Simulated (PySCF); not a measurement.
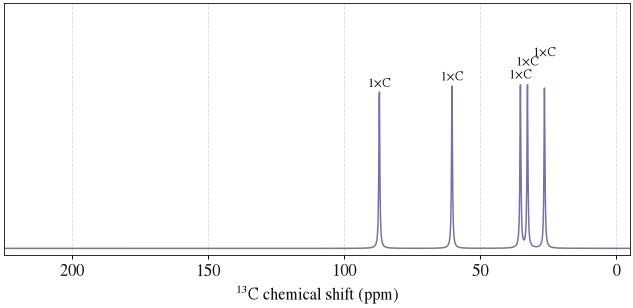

GIAO shifts, PBE0/pcSseg-1 with PySCF, at a GFN2-xTB geometry (no frequency check), against TMS for ¹³C computed at the same level. Gas phase, fully decoupled, line heights follow the number of nuclei, widths are arbitrary (no quadrupolar broadening); values of one conformer, averaged over methyl-type rotors and exact or near symmetry; other conformers aren't averaged in.

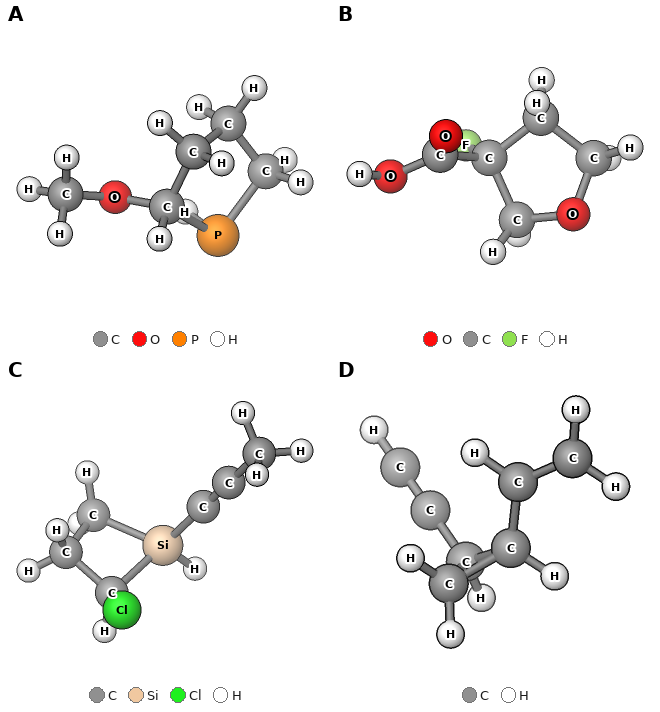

### Which structure fits the spectrum? Choose among the lettered structures.

Structure A, C₅H₁₁OP, SMILES CO[C@@H]1CCCP1. Its ¹³C signals: 87.1 (1 C), 60.4 (1 C), 35.3 (1 C), 32.7 (1 C), 26.4 (1 C) ppm.

Note: the tight-binding geometry is rougher than a DFT one and adds to the error.

Cost: 4 timed runs behind this (PBE0/pcSseg-1 NMR shielding; inputs of 15 to 18 atoms) took 13 to 45 s of wall time each, on one thread of various AMD EPYC, Arm Neoverse and Intel Xeon processors. The hosts were shared with other jobs, which can slow a run.
